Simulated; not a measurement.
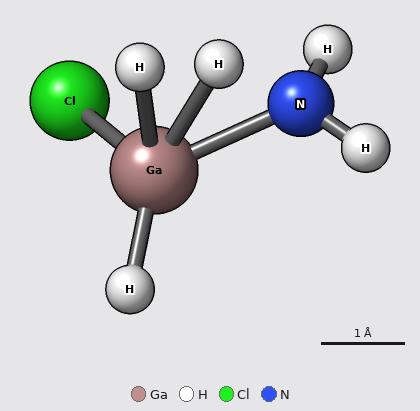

**Figure 1.** The starting structure (ball-and-stick view, seen at a tilt). Sticks mark near contacts.

## Molecular dynamics of GaNH$_{5}$Cl (part 1 of 4)

- system: GaNH$_{5}$Cl
- method: RHF/def2-SVP

It belongs to a series of runs on one base structure; here: dynamics from the highest image of the converged band.

## The program's output
```
Engine: dft, aarch64-unknown-linux-gnu
Functional definition: HF
  exchange = exact_x
  correlation = 0
938 factors; integrals over basis functions are off by at most 5.4e-4 eV
mean field evaluation 1: about -66384.3587 eV, gradient 3.1e1 eV
mean field evaluation 2: about -66384.3915 eV, gradient 3.1e1 eV
mean field evaluation 4: about -66386.6812 eV, gradient 2.6e0 eV
mean field evaluation 8: about -66386.7072 eV, gradient 1.2e-1 eV
mean field -66386.70733975 eV, -2439.6664962093 hartree, gradient 5.9e-5 eV, S^2 0.000000; 0 other end points of the search recorded, 0 dependent functions left out
the calculation of the forces begins
reference -66386.70733975 eV, -2439.6664962093 hartree; 30, 30 occupied and 59, 59 virtual orbitals, 938 factors
md step     0: t =     0.00 fs  T =   100.0 K  F+E_penalty+E_count = -66386.70733975 eV  E_kin = 0.077556 eV  conserved = -66386.62978375 eV  (35 SCF iters)
these checks for a lower state are left out or cut short: starts, cluster_reference, orbital_swaps, neighbouring_geometries, increment
938 factors; integrals over basis functions are off by at most 5.3e-4 eV
mean field evaluation 16: about -66386.7037 eV, gradient 1.8e-3 eV
mean field -66386.70373134 eV, -2439.6663636028 hartree, gradient 2.1e-5 eV, S^2 0.000000; 0 other end points of the search recorded, 0 dependent functions left out
the calculation of the forces begins
reference -66386.70373134 eV, -2439.6663636028 hartree; 30, 30 occupied and 59, 59 virtual orbitals, 938 factors
md step     1: t =     0.50 fs  T =    95.5 K  F+E_penalty+E_count = -66386.70373134 eV  E_kin = 0.074030 eV  conserved = -66386.62970182 eV  (27 SCF iters)
[... from here on the SCF iterations and repeated set-up lines of each step are left out, up to the last step ...]
md step     2: t =     1.00 fs  T =    83.8 K  F+E_penalty+E_count = -66386.69442575 eV  E_kin = 0.064964 eV  conserved = -66386.62946136 eV  (27 SCF iters)
md step     3: t =     1.50 fs  T =    69.6 K  F+E_penalty+E_count = -66386.68318605 eV  E_kin = 0.054008 eV  conserved = -66386.62917833 eV  (26 SCF iters)
md step     4: t =     2.00 fs  T =    58.5 K  F+E_penalty+E_count = -66386.67439207 eV  E_kin = 0.045389 eV  conserved = -66386.62900288 eV  (26 SCF iters)
md step     5: t =     2.50 fs  T =    53.8 K  F+E_penalty+E_count = -66386.67075734 eV  E_kin = 0.041734 eV  conserved = -66386.62902359 eV  (27 SCF iters)
md step     6: t =     3.00 fs  T =    55.2 K  F+E_penalty+E_count = -66386.67199243 eV  E_kin = 0.042786 eV  conserved = -66386.62920638 eV  (27 SCF iters)
md step     7: t =     3.50 fs  T =    59.2 K  F+E_penalty+E_count = -66386.67530686 eV  E_kin = 0.045882 eV  conserved = -66386.62942462 eV  (27 SCF iters)
md step     8: t =     4.00 fs  T =    61.6 K  F+E_penalty+E_count = -66386.67731577 eV  E_kin = 0.047766 eV  conserved = -66386.62954961 eV  (27 SCF iters)
md step     9: t =     4.50 fs  T =    60.0 K  F+E_penalty+E_count = -66386.67602172 eV  E_kin = 0.046499 eV  conserved = -66386.62952259 eV  (27 SCF iters)
md step    10: t =     5.00 fs  T =    54.7 K  F+E_penalty+E_count = -66386.67176678 eV  E_kin = 0.042399 eV  conserved = -66386.62936756 eV  (26 SCF iters)
md step    11: t =     5.50 fs  T =    48.7 K  F+E_penalty+E_count = -66386.66690428 eV  E_kin = 0.037742 eV  conserved = -66386.62916197 eV  (27 SCF iters)
md step    12: t =     6.00 fs  T =    45.9 K  F+E_penalty+E_count = -66386.66460761 eV  E_kin = 0.035612 eV  conserved = -66386.62899569 eV  (28 SCF iters)
md step    13: t =     6.50 fs  T =    49.7 K  F+E_penalty+E_count = -66386.66745536 eV  E_kin = 0.038520 eV  conserved = -66386.62893538 eV  (27 SCF iters)
md step    14: t =     7.00 fs  T =    61.1 K  F+E_penalty+E_count = -66386.67637291 eV  E_kin = 0.047373 eV  conserved = -66386.62899979 eV  (27 SCF iters)
md step    15: t =     7.50 fs  T =    78.9 K  F+E_penalty+E_count = -66386.69033436 eV  E_kin = 0.061184 eV  conserved = -66386.62915040 eV  (28 SCF iters)
md step    16: t =     8.00 fs  T =   100.2 K  F+E_penalty+E_count = -66386.70697600 eV  E_kin = 0.077675 eV  conserved = -66386.62930079 eV  (27 SCF iters)
md step    17: t =     8.50 fs  T =   122.0 K  F+E_penalty+E_count = -66386.72397269 eV  E_kin = 0.094631 eV  conserved = -66386.62934157 eV  (28 SCF iters)
md step    18: t =     9.00 fs  T =   143.9 K  F+E_penalty+E_count = -66386.74076288 eV  E_kin = 0.111584 eV  conserved = -66386.62917865 eV  (28 SCF iters)
md step    19: t =     9.50 fs  T =   169.2 K  F+E_penalty+E_count = -66386.76000820 eV  E_kin = 0.131230 eV  conserved = -66386.62877815 eV  (33 SCF iters)
md step    20: t =    10.00 fs  T =   206.2 K  F+E_penalty+E_count = -66386.78809636 eV  E_kin = 0.159895 eV  conserved = -66386.62820175 eV  (35 SCF iters)
md step    21: t =    10.50 fs  T =   266.4 K  F+E_penalty+E_count = -66386.83418843 eV  E_kin = 0.206581 eV  conserved = -66386.62760696 eV  (35 SCF iters)
md step    22: t =    11.00 fs  T =   361.9 K  F+E_penalty+E_count = -66386.90787066 eV  E_kin = 0.280662 eV  conserved = -66386.62720834 eV  (33 SCF iters)
md step    23: t =    11.50 fs  T =   501.3 K  F+E_penalty+E_count = -66387.01603201 eV  E_kin = 0.388780 eV  conserved = -66386.62725229 eV  (33 SCF iters)
md step    24: t =    12.00 fs  T =   685.1 K  F+E_penalty+E_count = -66387.15937493 eV  E_kin = 0.531311 eV  conserved = -66386.62806372 eV  (36 SCF iters)
md step    25: t =    12.50 fs  T =   899.9 K  F+E_penalty+E_count = -66387.32799630 eV  E_kin = 0.697912 eV  conserved = -66386.63008412 eV  (33 SCF iters)
md step    26: t =    13.00 fs  T =  1111.8 K  F+E_penalty+E_count = -66387.49582182 eV  E_kin = 0.862245 eV  conserved = -66386.63357672 eV  (33 SCF iters)
md step    27: t =    13.50 fs  T =  1265.0 K  F+E_penalty+E_count = -66387.61871499 eV  E_kin = 0.981112 eV  conserved = -66386.63760268 eV  (33 SCF iters)
md step    28: t =    14.00 fs  T =  1305.2 K  F+E_penalty+E_count = -66387.65096480 eV  E_kin = 1.012228 eV  conserved = -66386.63873665 eV  (33 SCF iters)
md step    29: t =    14.50 fs  T =  1240.3 K  F+E_penalty+E_count = -66387.59473563 eV  E_kin = 0.961889 eV  conserved = -66386.63284644 eV  (33 SCF iters)
md step    30: t =    15.00 fs  T =  1193.4 K  F+E_penalty+E_count = -66387.54890791 eV  E_kin = 0.925567 eV  conserved = -66386.62334113 eV  (33 SCF iters)
md step    31: t =    15.50 fs  T =  1323.3 K  F+E_penalty+E_count = -66387.64900887 eV  E_kin = 1.026279 eV  conserved = -66386.62272987 eV  (33 SCF iters)
md step    32: t =    16.00 fs  T =  1636.1 K  F+E_penalty+E_count = -66387.90186803 eV  E_kin = 1.268906 eV  conserved = -66386.63296187 eV  (33 SCF iters)
md step    33: t =    16.50 fs  T =  1961.3 K  F+E_penalty+E_count = -66388.16261199 eV  E_kin = 1.521069 eV  conserved = -66386.64154291 eV  (33 SCF iters)
md step    34: t =    17.00 fs  T =  2135.4 K  F+E_penalty+E_count = -66388.29838126 eV  E_kin = 1.656094 eV  conserved = -66386.64228680 eV  (33 SCF iters)
md step    35: t =    17.50 fs  T =  2121.8 K  F+E_penalty+E_count = -66388.28399895 eV  E_kin = 1.645552 eV  conserved = -66386.63844736 eV  (33 SCF iters)
md step    36: t =    18.00 fs  T =  1976.7 K  F+E_penalty+E_count = -66388.16709395 eV  E_kin = 1.533078 eV  conserved = -66386.63401629 eV  (33 SCF iters)
md step    37: t =    18.50 fs  T =  1779.7 K  F+E_penalty+E_count = -66388.01093175 eV  E_kin = 1.380297 eV  conserved = -66386.63063504 eV  (33 SCF iters)
md step    38: t =    19.00 fs  T =  1596.6 K  F+E_penalty+E_count = -66387.86677882 eV  E_kin = 1.238288 eV  conserved = -66386.62849114 eV  (33 SCF iters)
md step    39: t =    19.50 fs  T =  1471.3 K  F+E_penalty+E_count = -66387.76839747 eV  E_kin = 1.141056 eV  conserved = -66386.62734129 eV  (32 SCF iters)
md step    40: t =    20.00 fs  T =  1428.0 K  F+E_penalty+E_count = -66387.73441799 eV  E_kin = 1.107511 eV  conserved = -66386.62690669 eV  (34 SCF iters)
md step    41: t =    20.50 fs  T =  1476.1 K  F+E_penalty+E_count = -66387.77187753 eV  E_kin = 1.144839 eV  conserved = -66386.62703884 eV  (33 SCF iters)
md step    42: t =    21.00 fs  T =  1612.5 K  F+E_penalty+E_count = -66387.87835757 eV  E_kin = 1.250585 eV  conserved = -66386.62777225 eV  (33 SCF iters)
md step    43: t =    21.50 fs  T =  1821.0 K  F+E_penalty+E_count = -66388.04163151 eV  E_kin = 1.412281 eV  conserved = -66386.62935034 eV  (32 SCF iters)
md step    44: t =    22.00 fs  T =  2068.6 K  F+E_penalty+E_count = -66388.23648748 eV  E_kin = 1.604329 eV  conserved = -66386.63215824 eV  (32 SCF iters)
md step    45: t =    22.50 fs  T =  2299.9 K  F+E_penalty+E_count = -66388.42008777 eV  E_kin = 1.783681 eV  conserved = -66386.63640708 eV  (33 SCF iters)
md step    46: t =    23.00 fs  T =  2437.1 K  F+E_penalty+E_count = -66388.53136625 eV  E_kin = 1.890140 eV  conserved = -66386.64122648 eV  (34 SCF iters)
md step    47: t =    23.50 fs  T =  2404.9 K  F+E_penalty+E_count = -66388.50836862 eV  E_kin = 1.865174 eV  conserved = -66386.64319486 eV  (33 SCF iters)
md step    48: t =    24.00 fs  T =  2197.7 K  F+E_penalty+E_count = -66388.34153591 eV  E_kin = 1.704419 eV  conserved = -66386.63711675 eV  (33 SCF iters)
md step    49: t =    24.50 fs  T =  1954.5 K  F+E_penalty+E_count = -66388.14040702 eV  E_kin = 1.515840 eV  conserved = -66386.62456677 eV  (26 SCF iters)
md step    50: t =    25.00 fs  T =  1898.4 K  F+E_penalty+E_count = -66388.09243649 eV  E_kin = 1.472345 eV  conserved = -66386.62009191 eV  (25 SCF iters)
md step    51: t =    25.50 fs  T =  2102.0 K  F+E_penalty+E_count = -66388.26056101 eV  E_kin = 1.630221 eV  conserved = -66386.63033983 eV  (25 SCF iters)
md step    52: t =    26.00 fs  T =  2393.3 K  F+E_penalty+E_count = -66388.49758202 eV  E_kin = 1.856137 eV  conserved = -66386.64144479 eV  (26 SCF iters)
md step    53: t =    26.50 fs  T =  2559.1 K  F+E_penalty+E_count = -66388.62829152 eV  E_kin = 1.984706 eV  conserved = -66386.64358521 eV  (26 SCF iters)
md step    54: t =    27.00 fs  T =  2526.1 K  F+E_penalty+E_count = -66388.59873875 eV  E_kin = 1.959166 eV  conserved = -66386.63957318 eV  (26 SCF iters)
md step    55: t =    27.50 fs  T =  2344.9 K  F+E_penalty+E_count = -66388.45305238 eV  E_kin = 1.818644 eV  conserved = -66386.63440806 eV  (26 SCF iters)
md step    56: t =    28.00 fs  T =  2104.5 K  F+E_penalty+E_count = -66388.26260434 eV  E_kin = 1.632200 eV  conserved = -66386.63040438 eV  (26 SCF iters)
md step    57: t =    28.50 fs  T =  1881.4 K  F+E_penalty+E_count = -66388.08707160 eV  E_kin = 1.459125 eV  conserved = -66386.62794699 eV  (26 SCF iters)
md step    58: t =    29.00 fs  T =  1725.3 K  F+E_penalty+E_count = -66387.96483021 eV  E_kin = 1.338079 eV  conserved = -66386.62675087 eV  (27 SCF iters)
md step    59: t =    29.50 fs  T =  1661.8 K  F+E_penalty+E_count = -66387.91528596 eV  E_kin = 1.288828 eV  conserved = -66386.62645805 eV  (27 SCF iters)
md step    60: t =    30.00 fs  T =  1697.6 K  F+E_penalty+E_count = -66387.94346155 eV  E_kin = 1.316594 eV  conserved = -66386.62686743 eV  (27 SCF iters)
md step    61: t =    30.50 fs  T =  1824.2 K  F+E_penalty+E_count = -66388.04279707 eV  E_kin = 1.414759 eV  conserved = -66386.62803784 eV  (26 SCF iters)
md step    62: t =    31.00 fs  T =  2016.8 K  F+E_penalty+E_count = -66388.19446100 eV  E_kin = 1.564164 eV  conserved = -66386.63029669 eV  (27 SCF iters)
md step    63: t =    31.50 fs  T =  2229.6 K  F+E_penalty+E_count = -66388.36323453 eV  E_kin = 1.729178 eV  conserved = -66386.63405628 eV  (26 SCF iters)
md step    64: t =    32.00 fs  T =  2390.9 K  F+E_penalty+E_count = -66388.49339935 eV  E_kin = 1.854272 eV  conserved = -66386.63912697 eV  (26 SCF iters)
md step    65: t =    32.50 fs  T =  2414.4 K  F+E_penalty+E_count = -66388.51570723 eV  E_kin = 1.872489 eV  conserved = -66386.64321801 eV  (26 SCF iters)
md step    66: t =    33.00 fs  T =  2250.3 K  F+E_penalty+E_count = -66388.38626849 eV  E_kin = 1.745262 eV  conserved = -66386.64100687 eV  (26 SCF iters)
md step    67: t =    33.50 fs  T =  1974.9 K  F+E_penalty+E_count = -66388.16135454 eV  E_kin = 1.531676 eV  conserved = -66386.62967862 eV  (26 SCF iters)
md step    68: t =    34.00 fs  T =  1802.9 K  F+E_penalty+E_count = -66388.01856456 eV  E_kin = 1.398285 eV  conserved = -66386.62027954 eV  (26 SCF iters)
md step    69: t =    34.50 fs  T =  1888.6 K  F+E_penalty+E_count = -66388.09139155 eV  E_kin = 1.464694 eV  conserved = -66386.62669765 eV  (26 SCF iters)
md step    70: t =    35.00 fs  T =  2125.9 K  F+E_penalty+E_count = -66388.28870980 eV  E_kin = 1.648784 eV  conserved = -66386.63992624 eV  (26 SCF iters)
md step    71: t =    35.50 fs  T =  2277.7 K  F+E_penalty+E_count = -66388.41140930 eV  E_kin = 1.766507 eV  conserved = -66386.64490217 eV  (26 SCF iters)
md step    72: t =    36.00 fs  T =  2222.0 K  F+E_penalty+E_count = -66388.36457551 eV  E_kin = 1.723262 eV  conserved = -66386.64131367 eV  (27 SCF iters)
md step    73: t =    36.50 fs  T =  1994.9 K  F+E_penalty+E_count = -66388.18241841 eV  E_kin = 1.547203 eV  conserved = -66386.63521562 eV  (26 SCF iters)
md step    74: t =    37.00 fs  T =  1698.4 K  F+E_penalty+E_count = -66387.94752251 eV  E_kin = 1.317173 eV  conserved = -66386.63034986 eV  (26 SCF iters)
md step    75: t =    37.50 fs  T =  1423.3 K  F+E_penalty+E_count = -66387.73148052 eV  E_kin = 1.103874 eV  conserved = -66386.62760643 eV  (26 SCF iters)
md step    76: t =    38.00 fs  T =  1225.3 K  F+E_penalty+E_count = -66387.57680228 eV  E_kin = 0.950256 eV  conserved = -66386.62654605 eV  (27 SCF iters)
md step    77: t =    38.50 fs  T =  1127.3 K  F+E_penalty+E_count = -66387.50077715 eV  E_kin = 0.874291 eV  conserved = -66386.62648659 eV  (27 SCF iters)
md step    78: t =    39.00 fs  T =  1131.6 K  F+E_penalty+E_count = -66387.50467182 eV  E_kin = 0.877653 eV  conserved = -66386.62701925 eV  (28 SCF iters)
md step    79: t =    39.50 fs  T =  1227.0 K  F+E_penalty+E_count = -66387.57975861 eV  E_kin = 0.951628 eV  conserved = -66386.62813049 eV  (27 SCF iters)
md step    80: t =    40.00 fs  T =  1389.6 K  F+E_penalty+E_count = -66387.70780638 eV  E_kin = 1.077685 eV  conserved = -66386.63012132 eV  (26 SCF iters)
md step    81: t =    40.50 fs  T =  1578.0 K  F+E_penalty+E_count = -66387.85721235 eV  E_kin = 1.223820 eV  conserved = -66386.63339262 eV  (26 SCF iters)
md step    82: t =    41.00 fs  T =  1728.7 K  F+E_penalty+E_count = -66387.97857780 eV  E_kin = 1.340697 eV  conserved = -66386.63788033 eV  (25 SCF iters)
md step    83: t =    41.50 fs  T =  1762.7 K  F+E_penalty+E_count = -66388.00891669 eV  E_kin = 1.367068 eV  conserved = -66386.64184918 eV  (27 SCF iters)
md step    84: t =    42.00 fs  T =  1625.6 K  F+E_penalty+E_count = -66387.90166854 eV  E_kin = 1.260767 eV  conserved = -66386.64090141 eV  (26 SCF iters)
md step    85: t =    42.50 fs  T =  1364.7 K  F+E_penalty+E_count = -66387.69007259 eV  E_kin = 1.058382 eV  conserved = -66386.63169085 eV  (27 SCF iters)
md step    86: t =    43.00 fs  T =  1160.0 K  F+E_penalty+E_count = -66387.52128108 eV  E_kin = 0.899663 eV  conserved = -66386.62161778 eV  (26 SCF iters)
md step    87: t =    43.50 fs  T =  1181.4 K  F+E_penalty+E_count = -66387.54035658 eV  E_kin = 0.916262 eV  conserved = -66386.62409415 eV  (33 SCF iters)
md step    88: t =    44.00 fs  T =  1389.1 K  F+E_penalty+E_count = -66387.71273899 eV  E_kin = 1.077348 eV  conserved = -66386.63539063 eV  (33 SCF iters)
md step    89: t =    44.50 fs  T =  1586.7 K  F+E_penalty+E_count = -66387.87221005 eV  E_kin = 1.230615 eV  conserved = -66386.64159542 eV  (26 SCF iters)
md step    90: t =    45.00 fs  T =  1639.0 K  F+E_penalty+E_count = -66387.91108323 eV  E_kin = 1.271130 eV  conserved = -66386.63995351 eV  (26 SCF iters)
md step    91: t =    45.50 fs  T =  1547.1 K  F+E_penalty+E_count = -66387.83536592 eV  E_kin = 1.199905 eV  conserved = -66386.63546113 eV  (26 SCF iters)
md step    92: t =    46.00 fs  T =  1380.2 K  F+E_penalty+E_count = -66387.70224028 eV  E_kin = 1.070438 eV  conserved = -66386.63180211 eV  (28 SCF iters)
md step    93: t =    46.50 fs  T =  1204.6 K  F+E_penalty+E_count = -66387.56399284 eV  E_kin = 0.934271 eV  conserved = -66386.62972151 eV  (26 SCF iters)
md step    94: t =    47.00 fs  T =  1062.2 K  F+E_penalty+E_count = -66387.45245731 eV  E_kin = 0.823815 eV  conserved = -66386.62864215 eV  (27 SCF iters)
md step    95: t =    47.50 fs  T =   975.9 K  F+E_penalty+E_count = -66387.38483191 eV  E_kin = 0.756831 eV  conserved = -66386.62800121 eV  (26 SCF iters)
md step    96: t =    48.00 fs  T =   958.6 K  F+E_penalty+E_count = -66387.37115787 eV  E_kin = 0.743488 eV  conserved = -66386.62766993 eV  (26 SCF iters)
md step    97: t =    48.50 fs  T =  1016.4 K  F+E_penalty+E_count = -66387.41617003 eV  E_kin = 0.788306 eV  conserved = -66386.62786400 eV  (27 SCF iters)
md step    98: t =    49.00 fs  T =  1144.0 K  F+E_penalty+E_count = -66387.51617757 eV  E_kin = 0.887211 eV  conserved = -66386.62896667 eV  (26 SCF iters)
md step    99: t =    49.50 fs  T =  1318.0 K  F+E_penalty+E_count = -66387.65357358 eV  E_kin = 1.022188 eV  conserved = -66386.63138542 eV  (27 SCF iters)
md step   100: t =    50.00 fs  T =  1490.9 K  F+E_penalty+E_count = -66387.79158992 eV  E_kin = 1.156319 eV  conserved = -66386.63527102 eV  (26 SCF iters)
md step   101: t =    50.50 fs  T =  1591.7 K  F+E_penalty+E_count = -66387.87423202 eV  E_kin = 1.234449 eV  conserved = -66386.63978267 eV  (26 SCF iters)
md step   102: t =    51.00 fs  T =  1548.1 K  F+E_penalty+E_count = -66387.84263673 eV  E_kin = 1.200681 eV  conserved = -66386.64195575 eV  (27 SCF iters)
md step   103: t =    51.50 fs  T =  1346.2 K  F+E_penalty+E_count = -66387.68144012 eV  E_kin = 1.044046 eV  conserved = -66386.63739457 eV  (26 SCF iters)
md step   104: t =    52.00 fs  T =  1094.8 K  F+E_penalty+E_count = -66387.47607265 eV  E_kin = 0.849113 eV  conserved = -66386.62695927 eV  (26 SCF iters)
md step   105: t =    52.50 fs  T =   984.6 K  F+E_penalty+E_count = -66387.38558858 eV  E_kin = 0.763638 eV  conserved = -66386.62195094 eV  (28 SCF iters)
md step   106: t =    53.00 fs  T =  1101.1 K  F+E_penalty+E_count = -66387.48286305 eV  E_kin = 0.853963 eV  conserved = -66386.62890039 eV  (26 SCF iters)
md step   107: t =    53.50 fs  T =  1330.1 K  F+E_penalty+E_count = -66387.66931472 eV  E_kin = 1.031571 eV  conserved = -66386.63774334 eV  (26 SCF iters)
md step   108: t =    54.00 fs  T =  1505.2 K  F+E_penalty+E_count = -66387.80714372 eV  E_kin = 1.167344 eV  conserved = -66386.63980011 eV  (26 SCF iters)
md step   109: t =    54.50 fs  T =  1560.9 K  F+E_penalty+E_count = -66387.84763894 eV  E_kin = 1.210569 eV  conserved = -66386.63707038 eV  (26 SCF iters)
md step   110: t =    55.00 fs  T =  1525.1 K  F+E_penalty+E_count = -66387.81676444 eV  E_kin = 1.182782 eV  conserved = -66386.63398231 eV  (27 SCF iters)
md step   111: t =    55.50 fs  T =  1446.7 K  F+E_penalty+E_count = -66387.75415081 eV  E_kin = 1.121994 eV  conserved = -66386.63215727 eV  (27 SCF iters)
md step   112: t =    56.00 fs  T =  1359.6 K  F+E_penalty+E_count = -66387.68558934 eV  E_kin = 1.054452 eV  conserved = -66386.63113736 eV  (26 SCF iters)
md step   113: t =    56.50 fs  T =  1284.3 K  F+E_penalty+E_count = -66387.62629877 eV  E_kin = 0.996069 eV  conserved = -66386.63023005 eV  (27 SCF iters)
md step   114: t =    57.00 fs  T =  1238.5 K  F+E_penalty+E_count = -66387.58981404 eV  E_kin = 0.960541 eV  conserved = -66386.62927336 eV  (29 SCF iters)
md step   115: t =    57.50 fs  T =  1239.9 K  F+E_penalty+E_count = -66387.59018304 eV  E_kin = 0.961649 eV  conserved = -66386.62853363 eV  (27 SCF iters)
```

The run behind this (8 atoms in its input) took 6.1 min of wall time on one thread of Arm Neoverse V1, with a peak memory of 0.17 GiB. The command was `dft run input.yaml --threads 1 --pin off --max-ram 2048MiB --backend cpu --events-out ev --progress --plain --runs-dir out`. The host was shared, and the program was a development build.
